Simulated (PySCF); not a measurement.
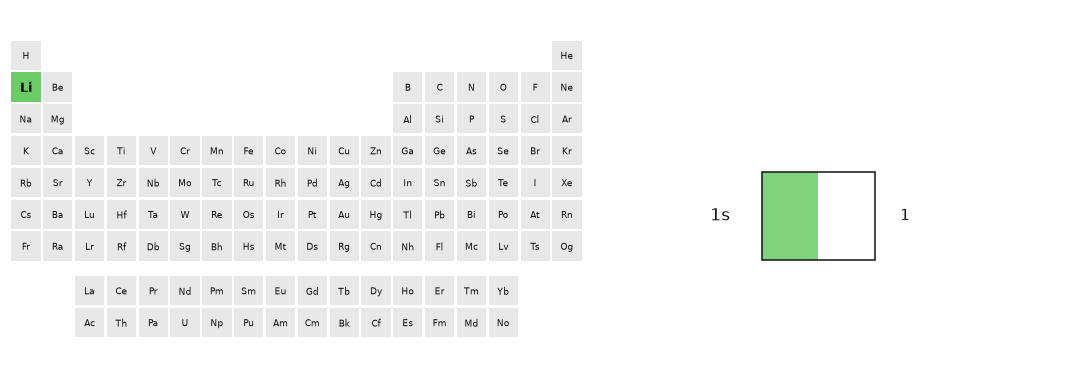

*Left, the place of lithium in the periodic table; right, the outer shells of the nominal configuration: a box for each of the 2l + 1 orbitals, shaded by the share of the shell that is filled, with the electron count at the right.*

**Atomic calculation for Li²⁺**

- system: Li²⁺, configuration 1s1, multiplicity 2.
- method: unrestricted BP86, pcseg-2, non-relativistic, point nucleus (PySCF)

## The input
```python
from pyscf import gto, scf, dft, mp, cc
import basis_set_exchange as bse
mol = gto.M(atom="Li 0 0 0", charge=2, spin=1, symmetry="D2h",
            basis=gto.basis.parse(bse.get_basis("pcseg-2", elements=["Li"], fmt="nwchem", header=False)))
mf = dft.UKS(mol, xc="B88,P86")
mf.irrep_nelec = {'Ag': (1, 0)}
mf.kernel()
```

The script is an equivalent of what the driver set up; the driver computed the properties (radii, ⟨L²⟩, response) afterwards. It also set what the script leaves out: max_cycle = 50, level_shift = 0.5, guess = sap. It held the occupations shell by shell, which the script's counts by irreducible representation don't always enforce.

Hardware: 1 thread of Arm Neoverse V2, 23 GiB of memory available, shared host.

The run was one of a batch that the task file lists, launched with:
```bash
OMP_NUM_THREADS=1 python <driver script> TASK.json OUT
```

## Log (extracts)
```
damping factor = 0
level_shift factor = 0.5
DIIS = <class 'pyscf.scf.diis.CDIIS'>
diis_start_cycle = 1
diis_space = 10
diis_damp = 0
SCF conv_tol = 1e-09
SCF conv_tol_grad = None
number electrons alpha = 1  beta = 0
irrep_nelec {'Ag': (1, 0), 'B1g': (0, 0), 'B2g': (0, 0), 'B3g': (0, 0), 'B1u': (0, 0), 'B2u': (0, 0), 'B3u': (0, 0)}
XC functionals = B88,P86
    A. D. Becke.,  Phys. Rev. A 38, 3098 (1988)
    J. P. Perdew.,  Phys. Rev. B 33, 8822 (1986)
alpha HOMO (Ag) = -3.98157496660409  LUMO (B1u) = -0.51135889966566

WARN: HOMO -3.98157496660409 >= LUMO -3.98157496660409

cycle= 1 E= -4.47406364798036  delta_E= -4.47  |g|= 0.0091  |ddm|= 5.29
alpha HOMO (Ag) = -3.81410755915171  LUMO (Ag) = -0.139365057206688
  HOMO = -3.81410755915  LUMO = -2.36983688992  gap/eV = 39.30061
cycle= 2 E= -4.47408852453873  delta_E= -2.49e-05  |g|= 0.00123  |ddm|= 0.0194
alpha HOMO (Ag) = -3.81448355343013  LUMO (Ag) = -0.139510824632308
  HOMO = -3.81448355343  LUMO = -2.37028832903  gap/eV = 39.29855
cycle= 3 E= -4.47408898308337  delta_E= -4.59e-07  |g|= 0.000161  |ddm|= 0.00248
alpha HOMO (Ag) = -3.81448839052918  LUMO (Ag) = -0.139860415550622
  HOMO = -3.81448839053  LUMO = -2.37029419181  gap/eV = 39.29853
cycle= 4 E= -4.47408899100205  delta_E= -7.92e-09  |g|= 2.44e-05  |ddm|= 0.000156
alpha HOMO (Ag) = -3.81448849114059  LUMO (Ag) = -0.139677364337218
  HOMO = -3.81448849114  LUMO = -2.37029434976  gap/eV = 39.29852
cycle= 5 E= -4.47408899118459  delta_E= -1.83e-10  |g|= 3.01e-06  |ddm|= 2.77e-05
converged SCF energy = -4.47408899118459  <S^2> = 0.75  2S+1 = 2
```

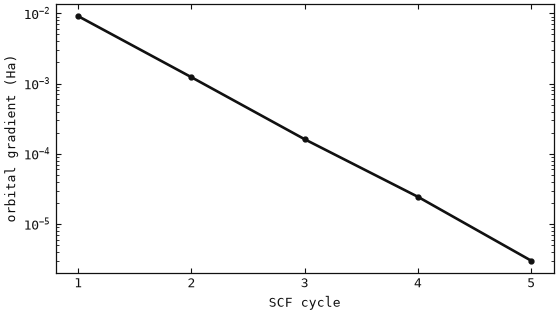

*Convergence: orbital gradient against the SCF cycle.*

The residual falls at every step. It goes from 0.0091 to 3.0×10⁻⁶ in 5 steps.

## Key numbers

- outcome: converged
- total energy: −4.474089 hartree
- kinetic energy: 4.368807 hartree
- ⟨S²⟩: 0.750
- SCF iterations: 5

## Remarks

To bear in mind: level shift left on, which raises the virtual orbital energies.

The PySCF run behind this needed 0.04 s of wall time on one thread of Arm Neoverse V2. The machine was shared, so the time is rough.
